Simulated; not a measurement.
# The stack of blue phosphorene under 1T-ZrO2, shifted by a third of the diagonal between two gates, part 3 of 4

Aim: screening and gap of the neutral stack of blue phosphorene under 1T-ZrO2, shifted by a third of the diagonal between oppositely charged gates.

Plane-wave DFT, LDA, built-in PAW (the session's first sound run).

So far, gap on the k-mesh (eV): step 3 (gated layer, displacement field 0, start network) 1.79; step 4 (displacement field 1.81 V/nm) 1.79; step 5 (displacement field -1.81 V/nm) 1.80.

## (6) Gated layer, displacement field 3.62 V/nm

Contents of input.yaml:

```yaml
crystal:
  lattice:
    - [3.2359223237, 0.0, 0.0]
    - [-1.6179611619, 2.802390937, 0.0]
    - [0.0, 0.0, 42.6664823135]
  atoms:
    - { symbol: P, position: [0.6666666667, 0.3333333333, 0.4312518633] }
    - { symbol: P, position: [0.3333333333, 0.6666666667, 0.4601533139] }
    - { symbol: O, position: [0.0, 0.0, 0.5246257728] }
    - { symbol: Zr, position: [0.3333333333, 0.6666666667, 0.5466055998] }
    - { symbol: O, position: [0.6666666667, 0.3333333333, 0.5687481367] }
  periodic: [true, true, false]
  symmetry: { detect: true }
kpoints:
  mp_grid: { grid: [54, 54, 1] }
  band_path:
    path: [[0, 0, 0], [0.5, 0, 0], [0.33333333, 0.33333333, 0], [0, 0, 0]]
    npoints: 16
hamiltonian:
  xc: lda
scf:
  occupations: { method: fermi_dirac, width: 0.02585 }
  convergence: { dr2_threshold: 1.0e-10 }
output:
  forces: true
  eigenvalues: true
  write_potential: true
  write_density: true
  volumetric_format: npy
external_charges:
  - { charge: 0, barrier: 10, axis: 3, height: 28.766, sigma: 0.25 }
  - { charge: -0.018137, axis: 3, height: 30.266, sigma: 0.5 }
  - { charge: 0, barrier: 10, axis: 3, height: 13.9, sigma: 0.25 }
  - { charge: 0.018137, axis: 3, height: 12.4, sigma: 0.5 }
```

Run with:

```sh
$ dft run input.yaml --threads 4 --pin off --max-ram 6144MiB --backend cpu --events-out ev --progress --plain --runs-dir out
```

Numbers of over 12 decimals in the logs are rounded to 6 here.

The program printed:

```text
[...]
Crystal: 5 atoms, lattice volume = 386.913 Å³
Basis set: ecut = 420 eV, 7703 PW (Γ)
Bands: 22, of which v1, the nominal top of the filled ones, is band 17 counted from 1 (16 counted from 0)
Symmetry: 6 space group operations
[...]
k-points: 271 of 2916 (time reversal used)
[...]
--- Band table (eV; the first three rows and the last of 271) ---
  k-point 0: bands = [... 13 lower, -8.3284, -6.8817, -6.7765, -6.7765, -3.5264, -3.5264, -2.7355, -2.7220, ... 1 higher]
  k-point 1: bands = [... 13 lower, -8.3337, -6.8818, -6.8287, -6.7908, -3.5237, -3.5178, -2.7414, -2.7035, ... 1 higher]
  k-point 2: bands = [... 13 lower, -8.3494, -6.9945, -6.8643, -6.8328, -3.5160, -3.4925, -2.7916, -2.6495, ... 1 higher]
  k-point 270: bands = [... 13 lower, -9.1603, -8.8384, -8.4447, -8.2277, -4.5977, -3.6655, -2.1882, -2.1270, ... 1 higher]
[key lines of the parts left out:]
SCF converged after 14 iterations
Free energy (F): -6644.389317 eV
Fermi energy:    -5.686487 eV
```

The job ended after 2 min (4 threads of Arm Neoverse V1, shared host; peak memory 2 GiB; 7.8 min of CPU time).

The electronic bands at the labelled points (eV, zero at the Fermi level of the run, which the smearing sets inside the gap):

```tsv
point	band 14	band 15	band 16	band 17	band 18	band 19	band 20	band 21
Γ	-2.64	-1.20	-1.09	-1.09	2.16	2.16	2.95	2.96
M	-3.35	-3.22	-2.87	-2.26	0.92	1.90	2.74	3.16
K	-3.47	-3.15	-2.76	-2.54	1.09	2.02	3.50	3.56
Γ	-2.64	-1.20	-1.09	-1.09	2.16	2.16	2.95	2.96
```

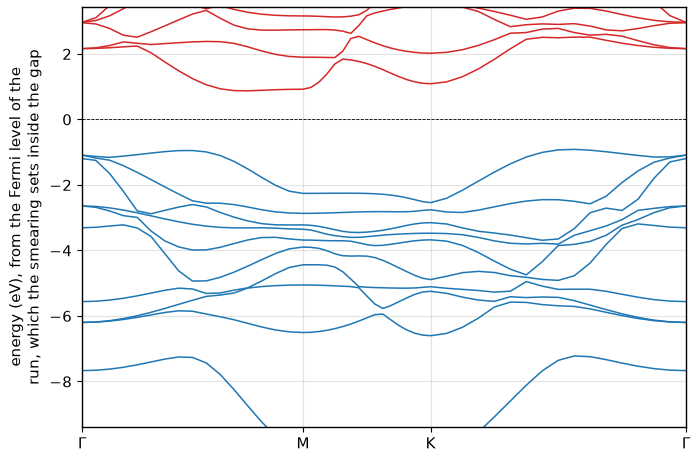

Electronic bands along the path; lines of filled and empty bands in two colours.

The gap, the smaller of path and mesh, is 1.786 eV.

## (7) Gated layer, displacement field -3.62 V/nm

input.yaml: that of step 6 with these lines changed.

```diff
@@ -26,2 +26,3 @@
   eigenvalues: true
+  dos: { projected: true, e_range: [-3, 3], de: 0.01 }
   write_potential: true
@@ -29,6 +30,7 @@
   volumetric_format: npy
+  elf: true
 external_charges:
   - { charge: 0, barrier: 10, axis: 3, height: 28.766, sigma: 0.25 }
-  - { charge: -0.018137, axis: 3, height: 30.266, sigma: 0.5 }
+  - { charge: 0.018137, axis: 3, height: 30.266, sigma: 0.5 }
   - { charge: 0, barrier: 10, axis: 3, height: 13.9, sigma: 0.25 }
-  - { charge: 0.018137, axis: 3, height: 12.4, sigma: 0.5 }
+  - { charge: -0.018137, axis: 3, height: 12.4, sigma: 0.5 }
```

The program printed:

```text
[...]
Crystal: 5 atoms, lattice volume = 386.913 Å³
Basis set: ecut = 420 eV, 7703 PW (Γ)
Bands: 22, of which v1, the nominal top of the filled ones, is band 17 counted from 1 (16 counted from 0)
Symmetry: 6 space group operations
[...]
k-points: 271 of 2916 (time reversal used)
[...]
--- Band table (eV; the first three rows and the last of 271) ---
  k-point 0: bands = [... 13 lower, -8.4012, -6.3077, -6.1742, -6.1742, -3.5900, -3.5900, -2.2418, -2.1211, ... 1 higher]
  k-point 1: bands = [... 13 lower, -8.4065, -6.3056, -6.2287, -6.1886, -3.5874, -3.5815, -2.2338, -2.1356, ... 1 higher]
  k-point 2: bands = [... 13 lower, -8.4222, -6.3903, -6.2926, -6.2305, -3.5796, -3.5563, -2.2231, -2.1787, ... 1 higher]
  k-point 270: bands = [... 13 lower, -9.3327, -8.7847, -7.8102, -7.8032, -3.9957, -3.7059, -2.2426, -2.1904, ... 1 higher]
[key lines of the parts left out:]
SCF converged after 14 iterations
Free energy (F): -6644.391215 eV
Fermi energy:    -5.096388 eV
```

Elapsed: 2 min, on 4 threads; peak memory 2 GiB; 8 min of CPU time.

The density of states has structure finer than the step of the table below, so its rows give means over 0.25 eV, whole bins alone (the curve runs from -3 to 2.67 eV). Peaks (eV: height): -2.280: 2.86, -0.950: 7.98, 1.420: 5.79, 1.740: 6.84, 2.250: 4.00, 2.460: 9.11.

Table of density of states by energy, zero at the Fermi level of the run, which the smearing sets inside the gap; means over each step:

```tsv
energy (eV)	density of states (states/eV a cell)
-2.75	0.552
-2.50	0.603
-2.25	1.60
-2.00	1.23
-1.75	1.06
-1.50	1.02
-1.25	1.42
-1.00	2.99
-0.75	0
-0.50	0
-0.25	0
0.00	0
0.25	0
0.50	0
0.75	0.00840
1.00	0.964
1.25	1.52
1.50	3.89
1.75	4.51
2.00	2.85
2.25	3.39
2.50	5.40
```

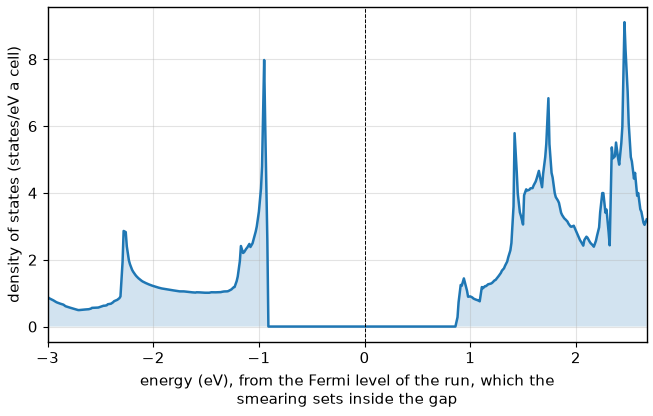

Density of states, plotted against energy.

The gap, the smaller of path and mesh, is 1.796 eV.

## (8) Gated layer, displacement field 5.43 V/nm

input.yaml: that of step 7 with these lines changed.

```diff
@@ -33,4 +33,4 @@
   - { charge: 0, barrier: 10, axis: 3, height: 28.766, sigma: 0.25 }
-  - { charge: 0.018137, axis: 3, height: 30.266, sigma: 0.5 }
+  - { charge: -0.027205, axis: 3, height: 30.266, sigma: 0.5 }
   - { charge: 0, barrier: 10, axis: 3, height: 13.9, sigma: 0.25 }
-  - { charge: -0.018137, axis: 3, height: 12.4, sigma: 0.5 }
+  - { charge: 0.027205, axis: 3, height: 12.4, sigma: 0.5 }
```

The program printed:

```text
[...]
Crystal: 5 atoms, lattice volume = 386.913 Å³
Basis set: ecut = 420 eV, 7703 PW (Γ)
Bands: 22, of which v1, the nominal top of the filled ones, is band 17 counted from 1 (16 counted from 0)
Symmetry: 6 space group operations
[...]
k-points: 271 of 2916 (time reversal used)
[...]
--- Band table (eV; the first three rows and the last of 271) ---
  k-point 0: bands = [... 13 lower, -8.3182, -7.0324, -6.9389, -6.9389, -3.5189, -3.5189, -2.9001, -2.8832, ... 1 higher]
  k-point 1: bands = [... 13 lower, -8.3235, -7.0341, -6.9895, -6.9532, -3.5162, -3.5103, -2.9033, -2.8648, ... 1 higher]
  k-point 2: bands = [... 13 lower, -8.3392, -7.1573, -7.0144, -6.9951, -3.5086, -3.4849, -2.9533, -2.8108, ... 1 higher]
  k-point 270: bands = [... 13 lower, -9.1260, -8.8962, -8.6152, -8.3045, -4.7601, -3.6665, -2.1852, -2.1188, ... 1 higher]
[key lines of the parts left out:]
SCF converged after 14 iterations
Free energy (F): -6644.345554 eV
Fermi energy:    -5.844816 eV
```

Wall time 2 min (4 threads); peak memory 2 GiB; 8.1 min of CPU time.

The gap, the smaller of path and mesh, is 1.779 eV.

## (9) The series together

This step: plane-wave DFT, LDA, built-in PAW; response to a displacement field between two gates.

The potential behind each gate is read from every run and counted from the uncharged case.

Numbers from this step:

```
electrostatic distance between the gates : 11.12 Å
geometric distance between the gates     : 17.87 Å
```

Electron's potential behind the upper gate less behind the lower, less the value without field. Step of the electron's potential energy between the gates against displacement field D/eps0:

```tsv
displacement field D/eps0 (V/nm)	step of the electron's potential energy between the gates (eV)
-3.62	-4.03
-1.81	-2.01
0.00	0
1.81	2.01
3.62	4.02
5.43	6.03
```

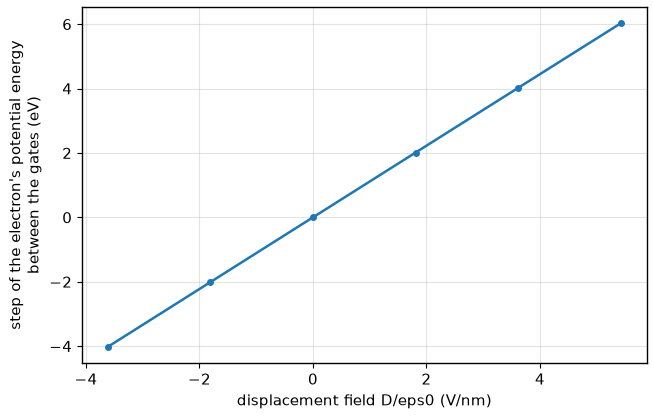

Step of the electron's potential energy between the gates, plotted against displacement field D/eps0.

The smaller of the gaps on the path and on the k-mesh, counted as 0 under 0.03 eV. The gap by displacement field D/eps0:

```tsv
displacement field D/eps0 (V/nm)	gap (eV)
-3.62	1.80
-1.81	1.80
0.00	1.79
1.81	1.79
3.62	1.79
5.43	1.78
```

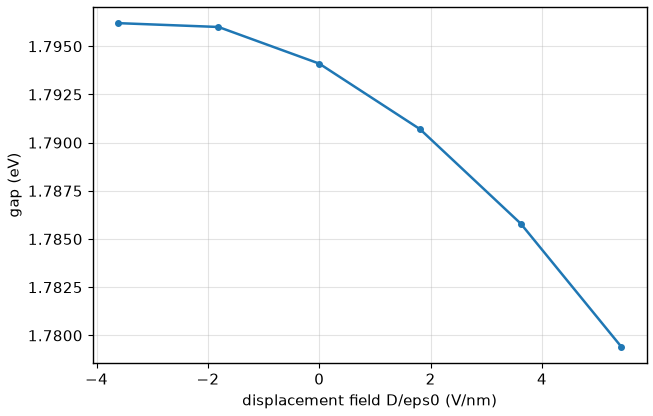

Gap against displacement field D/eps0.

By hand: 5.43 V/nm over the 17.87 Å between the sheets would give 9.70 V in vacuum; the run has 6.03 V, as over 11.11 Å.

## (10) The same run with other settings

This step: plane-wave DFT, LDA, built-in PAW, but for the change named below.

A run with a changed input: it repeats the earlier run at 1.81 V/nm with basis.ecutwfc to 36.7 Ry, scf.mixing.preconditioner to kerker_dos and hamiltonian.dispersion to d3bjatm.

input.yaml, the sections that differ from step 8:

```yaml
hamiltonian:
  xc: lda
  dispersion: d3bjatm
scf:
  occupations: { method: fermi_dirac, width: 0.02585 }
  convergence: { dr2_threshold: 1.0e-10 }
  mixing: { preconditioner: kerker_dos }
output:
  forces: true
  eigenvalues: true
  write_potential: true
  write_density: true
  volumetric_format: npy
external_charges:
  - { charge: 0, barrier: 10, axis: 3, height: 28.766, sigma: 0.25 }
  - { charge: -0.009068, axis: 3, height: 30.266, sigma: 0.5 }
  - { charge: 0, barrier: 10, axis: 3, height: 13.9, sigma: 0.25 }
  - { charge: 0.009068, axis: 3, height: 12.4, sigma: 0.5 }
basis:
  ecutwfc: "36.7 Ry"
# crystal, kpoints: as in step 8
```

The program printed:

```text
Warning: the engine holds no damping parameters fitted to this dispersion correction and functional, so the run takes those fitted to pbe (hamiltonian.dispersion, under Limitations)
[...]
Crystal: 5 atoms, lattice volume = 386.913 Å³
Basis set: ecut = 499.328938 eV, 9749 PW (Γ)
Bands: 22, of which v1, the nominal top of the filled ones, is band 17 counted from 1 (16 counted from 0)
Symmetry: 6 space group operations
[...]
k-points: 271 of 2916 (time reversal used)
[...]
SCF iter   1: F=—  HF=-6649.739239 eV  |F-HF|=—  |Δ(HF+E_count)|=         —  Δρ=5.84e-2  dr2=1.46e1  ethr=3.10e-3  ⟨swp⟩=16.4  Hψ=62325  notcnv=0
[...]
SCF iter  15: F=-6645.471955 eV  HF=-6645.471955 eV  |F-HF|=2.55e-11  |Δ(HF+E_count)|=  3.64e-12  Δρ=7.34e-8  dr2=6.35e-11  ethr=1.00e-12  ⟨swp⟩=23.8  Hψ=65052  notcnv=0
SCF 1 converged in 15 iterations: F = -6645.471955 eV  dr2 = 6.35e-11
[...]
SCF converged after 15 iterations
Free energy (F): -6645.471955 eV
[...]
Internal energy: -6645.471955 eV  (E = F + TS)
E sigma→0 (E₀):  -6645.471955 eV
Fermi energy:    -5.531906 eV
[...]
--- Forces (eV/Å), atoms and charges each counted from 1 ---
  atom   1  P      0.00000000     0.00000000     0.08987912
  atom   2  P     -0.00000000    -0.00000000     0.07043895
  atom   3  O      0.00000000     0.00000000    -0.09792116
  atom   4  Zr    -0.00000000    -0.00000000     0.04676979
  atom   5  O     -0.00000000    -0.00000000    -0.10934684
  external charge   1     0.00000000     0.00000000     0.00002371
  external charge   2     0.00000000     0.00000000    -0.00082042
  external charge   3     0.00000000     0.00000000    -0.00063885
  external charge   4     0.00000000     0.00000000     0.00082036
  max |Σ_I F_I| component, the external charges' with the atoms': 7.95e-4 eV/Å
--- Band table (eV; the first three rows and the last of 271) ---
  k-point 0: bands = [... 13 lower, -8.3418, -6.7332, -6.6185, -6.6185, -3.5374, -3.5374, -2.5768, -2.5646, ... 1 higher]
  k-point 1: bands = [... 13 lower, -8.3471, -6.7324, -6.6717, -6.6328, -3.5347, -3.5289, -2.5838, -2.5462, ... 1 higher]
  k-point 2: bands = [... 13 lower, -8.3628, -6.8361, -6.7164, -6.6748, -3.5269, -3.5035, -2.6341, -2.4921, ... 1 higher]
  k-point 270: bands = [... 13 lower, -9.1987, -8.8028, -8.2776, -8.1350, -4.4397, -3.6692, -2.1957, -2.1381, ... 1 higher]
```

It took 2.8 min on 4 threads; peak memory 2.5 GiB.

This step gave:

```
gap on the k-mesh                                                                   : 1.791 eV
gap along the path                                                                  : 1.792 eV
smallest direct gap along the path                                                  : 2.041 eV
gap, the smaller of path and mesh                                                   : 1.791 eV
potential beyond the upper barrier and gate, less the barrier, from the Fermi level : 6.565 eV
```

Electronic bands along the path, in eV, zero at the Fermi level of the run, which the smearing sets inside the gap:

```tsv
point	band 14	band 15	band 16	band 17	band 18	band 19	band 20	band 21
Γ	-2.81	-1.20	-1.09	-1.09	1.99	1.99	2.96	2.97
M	-3.44	-3.30	-3.03	-2.27	0.92	1.80	2.65	3.02
K	-3.67	-3.27	-2.75	-2.60	1.09	1.86	3.34	3.39
Γ	-2.81	-1.20	-1.09	-1.09	1.99	1.99	2.96	2.97
```

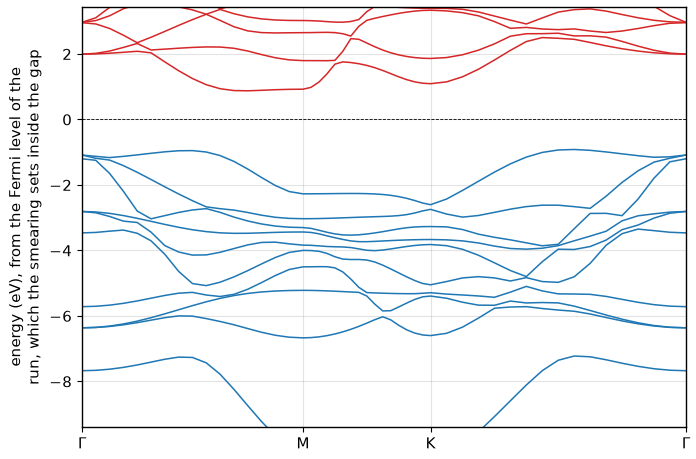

Electronic bands along the path; lines of filled and empty bands in two colours.

Force by atom:

```tsv
atom	x (eV/Å)	y (eV/Å)	z (eV/Å)	size
P1	0.000	0.000	0.090	0.090
P2	0.000	0.000	0.070	0.070
O3	0.000	0.000	-0.098	0.098
Zr4	0.000	0.000	0.047	0.047
O5	0.000	0.000	-0.109	0.109
```

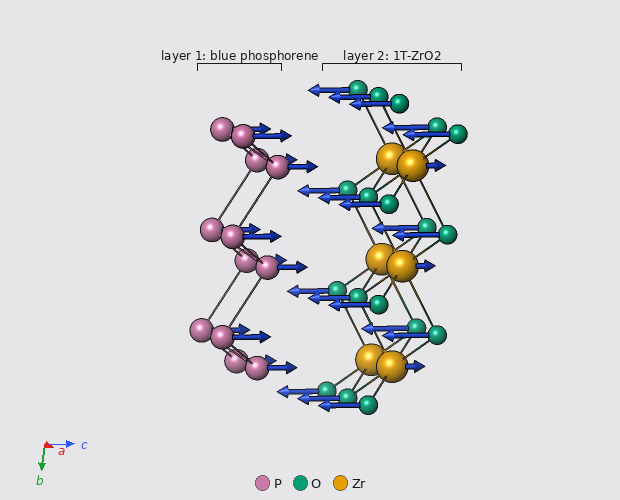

Force as arrows, the longest 0.109 eV/Å. Bonds to atoms that aren't drawn are left out. 2×3×1 cells are drawn. Some periodic images of atoms are drawn too.

```tsv
quantity	this run	earlier run	difference
gap along the path (eV)	1.792	1.792	3.6e-5
smallest direct gap along the path (eV)	2.041	2.041	1.7e-5
gap on the k-mesh (eV)	1.791	1.791	3.5e-5
potential beyond the upper barrier and gate, less the barrier, from the Fermi level (eV)	6.565	6.565	-2.5e-4
```

Nothing in the table moves by 0.01 in its unit. The run took 15 SCF cycles against 14.

(Part 3 of 4 ends here.)

[Logs are printed without paths, hosts, clocks, repeated set-up lines and the standing remarks that a program may print on its own settings, such as how far it seeks lower states.]

[Hosts, paths, dates, database ids (printed as entryN), source tags and the programs' standing remarks are cut or masked in the printed files.]

[Maps of the electrostatic potential energy from the program leave out the sawtooth potential of an applied field or a dipole correction, so their vacuum need not be flat; planar profiles and work functions include it.]
